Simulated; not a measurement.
# Run report: C2H7FMg, nudged elastic band

System: C2H7FMg.
Method: RHF/def2-SVP.

One setting was made poor on purpose. It belongs to a series of runs on one base structure; here: band between the two ends. Figures and captions count atoms from 1; the log counts them from 0 in places.

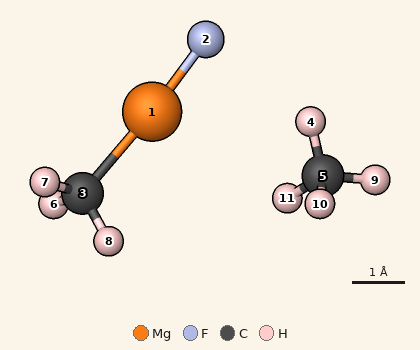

Fig. 1: The starting structure (ball-and-stick view, seen at a tilt; atoms are numbered from 1 in the order of the input). Sticks mark near contacts.

Summary

- outcome: converged
- highest image above the start: 2.194 eV
- highest image above the end: 0.134 eV
- hardware: 2 threads of Arm Neoverse V1, 24 GiB of memory available, shared host
- wall time: 46 s (CPU time 87 s)
- peak memory: 0.17 GiB

A deliberately poor setting: loose force. Whether the highest image is a saddle point, and of what order, was not checked.

Input file
```yaml
crystal:
  periodic: [false, false, false]
  atoms:
    - { symbol: Mg, position_ang: [0.915079, 1.266333, 0.182345] }
    - { symbol: F, position_ang: [1.516463, 1.370948, -1.464914] }
    - { symbol: C, position_ang: [0.275763, 1.25987, 2.183281] }
    - { symbol: H, position_ang: [0.050559, -0.797931, -2.150657] }
    - { symbol: C, position_ang: [-0.630675, -1.531895, -1.720483] }
    - { symbol: H, position_ang: [-0.624321, 1.867675, 2.322811] }
    - { symbol: H, position_ang: [1.044623, 1.665097, 2.849261] }
    - { symbol: H, position_ang: [0.041207, 0.250259, 2.536438] }
    - { symbol: H, position_ang: [-0.98724, -2.197308, -2.505941] }
    - { symbol: H, position_ang: [-0.113449, -2.123294, -0.963426] }
    - { symbol: H, position_ang: [-1.488108, -1.029853, -1.268712] }
basis:
  gaussian: { orbitals: def2-SVP }
hamiltonian:
  xc: hf
neb:
  order_check: false
  images: 7
  f_tol: 0.2
  max_iterations: 60
  final_atoms:
    - { symbol: Mg, position_ang: [-0.02406741, 0.05293705, 0.17825311] }
    - { symbol: F, position_ang: [1.37849419, 0.80031443, -1.32770081] }
    - { symbol: C, position_ang: [0.17030618, 1.18283072, 1.96442884] }
    - { symbol: H, position_ang: [1.23072853, 0.28945102, -2.06697774] }
    - { symbol: C, position_ang: [-0.72927775, -1.41310547, -1.22189601] }
    - { symbol: H, position_ang: [-0.54371432, 2.01495662, 2.00287561] }
    - { symbol: H, position_ang: [1.16931133, 1.62365799, 2.06811852] }
    - { symbol: H, position_ang: [-0.00543619, 0.57996825, 2.86307697] }
    - { symbol: H, position_ang: [-1.16486558, -0.98315278, -2.13563162] }
    - { symbol: H, position_ang: [0.04210289, -2.12472701, -1.54988787] }
    - { symbol: H, position_ang: [-1.52368085, -2.02322982, -0.77465599] }
  initial_path:
    images:
      - { positions_ang: [[0.915079, 1.266333, 0.182345], [1.516463, 1.370948, -1.464914], [0.275763, 1.25987, 2.183281], [0.050559, -0.797931, -2.150657], [-0.630675, -1.531895, -1.720483], [-0.624321, 1.867675, 2.322811], [1.044623, 1.665097, 2.849261], [0.041207, 0.250259, 2.536438], [-0.98724, -2.197308, -2.505941], [-0.113449, -2.123294, -0.963426], [-1.488108, -1.029853, -1.268712]] }
      - { positions_ang: [[0.84294529, 1.15190089, 0.1303729], [1.42481582, 1.19433437, -1.67549294], [0.24380641, 1.19699527, 2.13408881], [0.13941657, -0.64389083, -2.07635821], [-0.58261092, -1.42852652, -1.60607662], [-0.635778, 1.82835294, 2.27116392], [1.02725448, 1.57838636, 2.79087925], [-0.01524296, 0.1938941, 2.47862986], [-0.89991395, -2.0700997, -2.4205573], [-0.07965125, -2.04076739, -0.85591729], [-1.46514048, -0.96067849, -1.17072939]] }
      - { positions_ang: [[0.77081158, 1.03746879, 0.0784008], [1.33316864, 1.01772073, -1.88607187], [0.21184982, 1.13412054, 2.08489663], [0.22827413, -0.48985065, -2.00205943], [-0.53454685, -1.32515803, -1.49167023], [-0.647235, 1.78903088, 2.21951684], [1.00988596, 1.49167571, 2.73249751], [-0.07169293, 0.13752919, 2.42082172], [-0.81258791, -1.9428914, -2.3351736], [-0.04585349, -1.95824078, -0.74840857], [-1.44217297, -0.89150399, -1.07274679]] }
      - { positions_ang: [[0.69867787, 0.92303668, 0.02642869], [1.24152146, 0.8411071, -2.09665081], [0.17989324, 1.07124581, 2.03570444], [0.3171317, -0.33581048, -1.92776064], [-0.48648277, -1.22178955, -1.37726385], [-0.658692, 1.74970882, 2.16786976], [0.99251744, 1.40496507, 2.67411576], [-0.12814289, 0.08116429, 2.36301359], [-0.72526186, -1.81568309, -2.2497899], [-0.01205574, -1.87571417, -0.64089986], [-1.41920545, -0.82232948, -0.97476418]] }
      - { positions_ang: [[0.62654417, 0.80860458, -0.02554341], [1.14987429, 0.66449347, -2.30722974], [0.14793665, 1.00837108, 1.98651225], [0.40598926, -0.1817703, -1.85346186], [-0.43841869, -1.11842107, -1.26285747], [-0.670149, 1.71038676, 2.11622269], [0.97514892, 1.31825442, 2.61573401], [-0.18459286, 0.02479939, 2.30520545], [-0.63793582, -1.68847479, -2.16440621], [0.02174202, -1.79318756, -0.53339115], [-1.39623793, -0.75315498, -0.87678157]] }
      - { positions_ang: [[0.46389127, 0.61968769, 0.02540572], [1.20702926, 0.69844871, -2.06234751], [0.15352903, 1.05198599, 1.9809914], [0.61217408, -0.06396497, -1.90684083], [-0.51113346, -1.19209217, -1.2526171], [-0.63854033, 1.78652922, 2.08788592], [1.02368952, 1.39460532, 2.47883014], [-0.13980369, 0.1635916, 2.44467333], [-0.76966826, -1.51214429, -2.15721256], [0.02683224, -1.87607242, -0.78751533], [-1.42809866, -1.07067369, -0.85125018]] }
      - { positions_ang: [[0.30123838, 0.43077081, 0.07635485], [1.26418424, 0.73240395, -1.81746528], [0.15912141, 1.0956009, 1.97547054], [0.81835889, 0.05384036, -1.9602198], [-0.58384822, -1.26576327, -1.24237674], [-0.60693166, 1.86267169, 2.05954915], [1.07223013, 1.47095621, 2.34192626], [-0.09501453, 0.30238382, 2.58414121], [-0.9014007, -1.33581379, -2.15001891], [0.03192245, -1.95895729, -1.04163951], [-1.45995939, -1.3881924, -0.82571878]] }
      - { positions_ang: [[0.13858548, 0.24185393, 0.12730398], [1.32133921, 0.76635919, -1.57258305], [0.1647138, 1.13921581, 1.96994969], [1.02454371, 0.17164569, -2.01359877], [-0.65656299, -1.33943437, -1.23213637], [-0.57532299, 1.93881416, 2.03121238], [1.12077073, 1.5473071, 2.20502239], [-0.05022536, 0.44117604, 2.72360909], [-1.03313314, -1.15948328, -2.14282526], [0.03701267, -2.04184215, -1.29576369], [-1.49182012, -1.70571111, -0.80018739]] }
      - { positions_ang: [[-0.02406741, 0.05293705, 0.17825311], [1.37849419, 0.80031443, -1.32770081], [0.17030618, 1.18283072, 1.96442884], [1.23072853, 0.28945102, -2.06697774], [-0.72927775, -1.41310547, -1.22189601], [-0.54371432, 2.01495662, 2.00287561], [1.16931133, 1.62365799, 2.06811852], [-0.00543619, 0.57996825, 2.86307697], [-1.16486558, -0.98315278, -2.13563162], [0.04210289, -2.12472701, -1.54988787], [-1.52368085, -2.02322982, -0.77465599]] }
```

Run as:
```bash
dft run input.yaml --threads 2 --pin off --max-ram 3072MiB --backend cpu --events-out ev --progress --plain --runs-dir out
```

The program's output
```
Engine: dft, aarch64-unknown-linux-gnu
Functional definition: HF
  exchange = exact_x
  correlation = 0
999 factors; integrals over basis functions are off by at most 3.8e-4 eV
mean field evaluation 1: about -10301.2173 eV, gradient 4.2e1 eV
mean field evaluation 2: about -10301.3258 eV, gradient 4.2e1 eV
mean field evaluation 4: about -10305.0911 eV, gradient 3.1e0 eV
mean field evaluation 8: about -10305.1450 eV, gradient 6.5e-2 eV
mean field -10305.14498235 eV, -378.7070930234 hartree, gradient 2.5e-5 eV, S^2 0.000000; 0 other end points of the search recorded, 0 dependent functions left out
the calculation of the forces begins
reference -10305.14498235 eV, -378.7070930234 hartree; 20, 20 occupied and 75, 75 virtual orbitals, 999 factors
1001 factors; integrals over basis functions are off by at most 1.0e-3 eV
mean field evaluation 16: about -10299.6870 eV, gradient 3.7e1 eV
mean field -10303.08502188 eV, -378.6313908724 hartree, gradient 5.5e-5 eV, S^2 0.000000; 0 other end points of the search recorded, 0 dependent functions left out
[... from here on the field's lines of each further geometry are left out, up to the last ...]
NEB iter   1: max|band force component| = 9.218e0 eV/Å  barrier→ = 4.3383 eV  barrier← = 2.2784 eV  Δτ_max = 0.2000 Å  (322 SCF iters)
NEB iter   2: max|band force component| = 2.180e0 eV/Å  barrier→ = 2.4724 eV  barrier← = 0.4124 eV  Δτ_max = 0.2000 Å  (245 SCF iters)
NEB iter   3: max|band force component| = 2.856e0 eV/Å  barrier→ = 2.3235 eV  barrier← = 0.2635 eV  Δτ_max = 0.1003 Å  (244 SCF iters)
NEB iter   4: max|band force component| = 1.237e0 eV/Å  barrier→ = 2.2165 eV  barrier← = 0.1565 eV  Δτ_max = 0.2000 Å  (249 SCF iters)
NEB iter   5: max|band force component| = 4.786e-1 eV/Å  barrier→ = 2.1659 eV  barrier← = 0.1059 eV  CI = image 5  Δτ_max = 0.1994 Å  (247 SCF iters)
NEB iter   6: max|band force component| = 6.676e-1 eV/Å  barrier→ = 2.1875 eV  barrier← = 0.1275 eV  CI = image 5  Δτ_max = 0.1005 Å  (246 SCF iters)
the calculation of the forces begins
reference -10303.08253645 eV, -378.6312995345 hartree; 20, 20 occupied and 75, 75 virtual orbitals, 1001 factors
1001 factors; integrals over basis functions are off by at most 1.3e-3 eV
mean field -10302.95078287 eV, -378.6264576796 hartree, gradient 8.3e-6 eV, S^2 0.000000; 1 other end points of the search recorded, 0 dependent functions left out
the calculation of the forces begins
reference -10302.95078287 eV, -378.6264576796 hartree; 20, 20 occupied and 75, 75 virtual orbitals, 1001 factors
NEB iter   7: max|band force component| = 1.773e-1 eV/Å  barrier→ = 2.1942 eV  barrier← = 0.1342 eV  CI = image 5  Δτ_max = 0.0000 Å  (597 SCF iters)
```

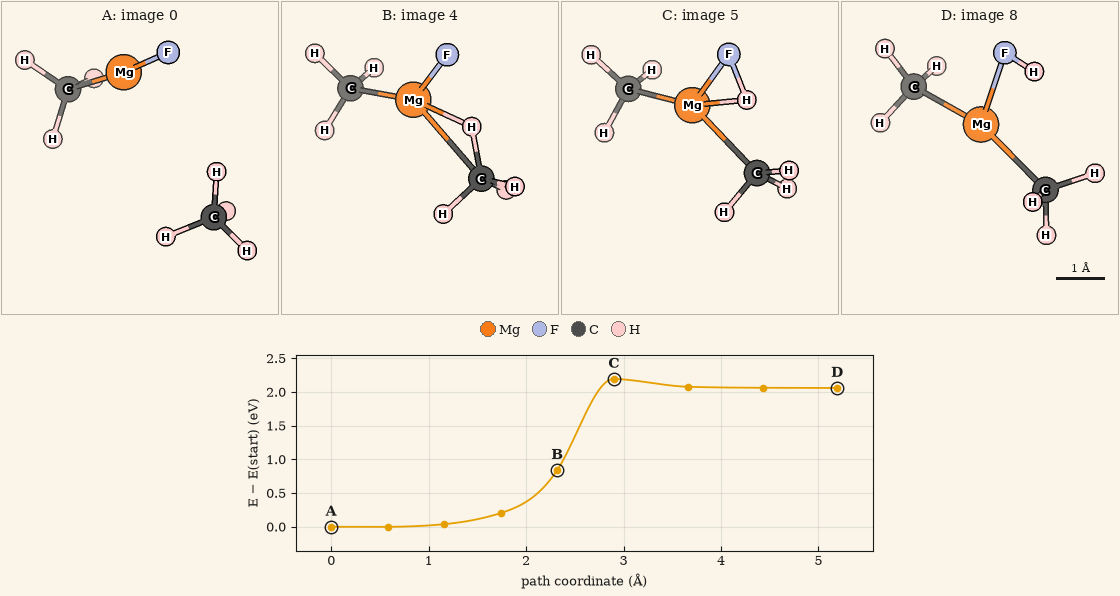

Fig. 2: Images of the last band (counted from 0; ball-and-stick, seen at a tilt) above the energy along the path; the line is a cubic interpolation that uses the forces. The highest image is number 5, 2.194 eV above the start and 0.134 eV above the end (the climbing image); the end lies 2.060 eV above the start. The path is 5.19 Å long. The band converged in 7 iterations.

```
Total energy: -10302.95078287 eV, -378.6264576796 hartree
Atom 0 at     0.208405     0.341003     0.084250 Å, force     0.040338    -0.058973    -0.178717 eV/Å
Atom 1 at     1.046050     0.805836    -1.685190 Å, force    -0.098829    -0.136248     0.016812 eV/Å
Atom 2 at     0.219178     1.128916     2.035821 Å, force    -0.031987     0.004644    -0.028282 eV/Å
Atom 3 at     0.487921    -0.051734    -1.809526 Å, force     0.055453     0.126530     0.099872 eV/Å
Atom 4 at    -0.495399    -1.257115    -1.363988 Å, force     0.050990     0.149257     0.020057 eV/Å
Atom 5 at    -0.551268     1.895250     2.175867 Å, force    -0.001529     0.002651     0.006388 eV/Å
Atom 6 at     1.179392     1.593177     2.280740 Å, force     0.035283     0.021437     0.008365 eV/Å
Atom 7 at     0.037332     0.352053     2.784513 Å, force    -0.013655    -0.022966     0.050216 eV/Å
Atom 8 at    -0.379592    -1.471087    -2.431647 Å, force     0.012024    -0.010585    -0.072460 eV/Å
Atom 9 at    -0.175502    -2.172008    -0.856358 Å, force     0.040139    -0.073515     0.065314 eV/Å
Atom 10 at    -1.576614    -1.164390    -1.214478 Å, force    -0.088227    -0.002231     0.012436 eV/Å
Dipole moment:    -0.066177    -0.119156    -0.102712 e Å
this run last wrote the band of iteration 7 to [file]
```

The last band as extended XYZ (Å, eV, eV/Å)
```
11
Properties=species:S:1:pos:R:3:forces:R:3 image=0 energy=-10305.14498
Mg    0.9151    1.2663    0.1823    0.0169   0.0179  -0.0098
F     1.5165    1.3709   -1.4649   -0.0075  -0.0045   0.0127
C     0.2758    1.2599    2.1833   -0.0126  -0.0169  -0.0057
H     0.0506   -0.7979   -2.1507   -0.0016  -0.0026  -0.0034
C    -0.6307   -1.5319   -1.7205   -0.0032   0.0041   0.0130
H    -0.6243    1.8677    2.3228    0.0007  -0.0014  -0.0022
H     1.0446    1.6651    2.8493    0.0022  -0.0014  -0.0005
H     0.0412    0.2503    2.5364    0.0028   0.0066  -0.0012
H    -0.9872   -2.1973   -2.5059    0.0024   0.0010  -0.0032
H    -0.1134   -2.1233   -0.9634   -0.0027   0.0001   0.0001
H    -1.4881   -1.0299   -1.2687    0.0026  -0.0028   0.0002
11
Properties=species:S:1:pos:R:3:forces:R:3 image=1 energy=-10305.14583
Mg    0.9035    1.2251    0.0621    0.0073   0.0105   0.0005
F     1.5445    1.4101   -1.5631    0.0029   0.0035   0.0022
C     0.2327    1.1533    2.0507   -0.0028  -0.0039  -0.0015
H     0.0782   -0.7165   -2.0301   -0.0032  -0.0056  -0.0067
C    -0.5959   -1.4383   -1.5678   -0.0001  -0.0021   0.0022
H    -0.6454    1.7893    2.2044   -0.0007  -0.0003   0.0009
H     1.0066    1.5004    2.7432   -0.0010   0.0008   0.0077
H    -0.0452    0.1400    2.3583    0.0019   0.0000  -0.0058
H    -0.9645   -2.1160   -2.3366   -0.0056  -0.0061   0.0001
H    -0.0677   -2.0184   -0.8096   -0.0007   0.0027   0.0001
H    -1.4467   -0.9292   -1.1116    0.0021   0.0005   0.0004
11
Properties=species:S:1:pos:R:3:forces:R:3 image=2 energy=-10305.10649
Mg    0.7457    1.0359    0.0557    0.0493   0.0807   0.0285
F     1.4054    1.2664   -1.5575    0.0302   0.0244  -0.0319
C     0.2371    1.1756    2.0852    0.0005   0.0144   0.0103
H     0.1286   -0.6368   -1.8672   -0.0165   0.0030  -0.0182
C    -0.5707   -1.4268   -1.5940   -0.0150  -0.0353  -0.0168
H    -0.5977    1.8669    2.2421   -0.0077  -0.0119   0.0077
H     1.0984    1.5884    2.6222   -0.0149  -0.0001   0.0570
H    -0.0248    0.2313    2.5710   -0.0004  -0.0194  -0.0406
H    -0.7970   -1.9833   -2.5019   -0.0453  -0.0637   0.0179
H    -0.1261   -2.1026   -0.8622    0.0054  -0.0127  -0.0046
H    -1.4991   -1.0152   -1.1933    0.0144   0.0206  -0.0092
11
Properties=species:S:1:pos:R:3:forces:R:3 image=3 energy=-10304.94179
Mg    0.5380    0.7580    0.0345    0.1677   0.2434   0.0306
F     1.2904    1.1401   -1.5181    0.1084   0.1501   0.0010
C     0.2110    1.1327    2.0663   -0.0119   0.0060   0.0269
H     0.1681   -0.5267   -1.7359   -0.0822  -0.0766  -0.0296
C    -0.5228   -1.3514   -1.5633   -0.0377  -0.1320  -0.0914
H    -0.5692    1.8883    2.2075   -0.0184  -0.0182   0.0225
H     1.1508    1.5812    2.4109   -0.0222   0.0085   0.1062
H    -0.0137    0.2957    2.7316   -0.0127  -0.0435  -0.0513
H    -0.6190   -1.8157   -2.5417   -0.1372  -0.1905  -0.0013
H    -0.1247   -2.0827   -0.8585    0.0226  -0.0037  -0.0057
H    -1.5090   -1.0197   -1.2332    0.0236   0.0564  -0.0080
11
Properties=species:S:1:pos:R:3:forces:R:3 image=4 energy=-10304.30339
Mg    0.3321    0.4849    0.0457    0.5706   0.7257  -0.1705
F     1.1380    0.9521   -1.5233    0.3578   0.7200   0.5161
C     0.1987    1.1065    2.0407   -0.0815  -0.0335   0.1515
H     0.2504   -0.3649   -1.6806   -1.1543  -1.4240   0.4659
C    -0.4568   -1.2456   -1.4997   -0.0035  -0.1518  -0.4513
H    -0.5559    1.8907    2.1737   -0.0129  -0.0420  -0.0182
H     1.1663    1.5644    2.2859   -0.0362  -0.0477   0.0008
H     0.0032    0.3392    2.7948   -0.0072  -0.0180   0.0061
H    -0.4374   -1.5923   -2.5238   -0.3126  -0.5254  -0.3092
H    -0.1279   -2.0835   -0.8677    0.3331   0.3964  -0.0881
H    -1.5109   -1.0515   -1.2459    0.3467   0.4003  -0.1030
11
Properties=species:S:1:pos:R:3:forces:R:3 image=5 energy=-10302.95078
Mg    0.2084    0.3410    0.0843    0.0403  -0.0590  -0.1787
F     1.0460    0.8058   -1.6852   -0.0988  -0.1362   0.0168
C     0.2192    1.1289    2.0358   -0.0320   0.0046  -0.0283
H     0.4879   -0.0517   -1.8095    0.0555   0.1265   0.0999
C    -0.4954   -1.2571   -1.3640    0.0510   0.1493   0.0201
H    -0.5513    1.8953    2.1759   -0.0015   0.0027   0.0064
H     1.1794    1.5932    2.2807    0.0353   0.0214   0.0084
H     0.0373    0.3521    2.7845   -0.0137  -0.0230   0.0502
H    -0.3796   -1.4711   -2.4316    0.0120  -0.0106  -0.0725
H    -0.1755   -2.1720   -0.8564    0.0401  -0.0735   0.0653
H    -1.5766   -1.1644   -1.2145   -0.0882  -0.0022   0.0124
11
Properties=species:S:1:pos:R:3:forces:R:3 image=6 energy=-10303.06768
Mg    0.0576    0.1586    0.1456   -0.0479  -0.0602   0.0406
F     1.1448    0.9195   -1.5636   -0.0061   0.0165   0.0451
C     0.2174    1.1433    2.0153    0.0060   0.0292  -0.0530
H     0.7774    0.2282   -2.0455    0.0161  -0.0044  -0.0810
C    -0.6141   -1.3677   -1.2440    0.0448   0.1230   0.0127
H    -0.5504    1.9149    2.1462   -0.0090   0.0091  -0.0081
H     1.1852    1.6391    2.1470    0.0291   0.0163  -0.0002
H     0.1035    0.4450    2.8508   -0.0085  -0.0376   0.0364
H    -0.4193   -1.2771   -2.3254    0.0313  -0.0223  -0.0086
H    -0.1993   -2.3398   -0.9538   -0.0008  -0.0504  -0.0121
H    -1.7029   -1.4641   -1.1726   -0.0550  -0.0193   0.0282
11
Properties=species:S:1:pos:R:3:forces:R:3 image=7 energy=-10303.08254
Mg   -0.0141    0.0674    0.1734   -0.0477  -0.0234   0.0279
F     1.2455    0.9217   -1.3967   -0.0455  -0.0415  -0.0027
C     0.1955    1.1553    1.9812    0.0086   0.0276  -0.0298
H     1.0279    0.3871   -2.1031    0.0347   0.0238  -0.0172
C    -0.6900   -1.4298   -1.2137    0.0466   0.0601  -0.0159
H    -0.5004    2.0011    2.0414   -0.0022   0.0049  -0.0096
H     1.2035    1.5733    2.0824    0.0283   0.0231   0.0161
H     0.0173    0.5424    2.8708   -0.0125  -0.0371   0.0305
H    -0.7537   -1.1122   -2.2649    0.0063   0.0069  -0.0438
H    -0.0388   -2.3127   -1.2037    0.0221  -0.0454  -0.0049
H    -1.6928   -1.7937   -0.9669   -0.0388   0.0010   0.0493
11
Properties=species:S:1:pos:R:3:forces:R:3 image=8 energy=-10303.08502
Mg   -0.0241    0.0529    0.1783    0.0046  -0.0114  -0.0112
F     1.3785    0.8003   -1.3277   -0.0009   0.0211   0.0188
C     0.1703    1.1828    1.9644    0.0077   0.0076  -0.0074
H     1.2307    0.2895   -2.0670    0.0040  -0.0143  -0.0201
C    -0.7293   -1.4131   -1.2219   -0.0197  -0.0065   0.0165
H    -0.5437    2.0150    2.0029    0.0011   0.0012   0.0032
H     1.1693    1.6237    2.0681   -0.0055  -0.0053   0.0019
H    -0.0054    0.5800    2.8631   -0.0015   0.0014   0.0056
H    -1.1649   -0.9832   -2.1356    0.0029  -0.0042   0.0082
H     0.0421   -2.1247   -1.5499   -0.0025   0.0081   0.0044
H    -1.5237   -2.0232   -0.7747    0.0098   0.0023  -0.0200
```
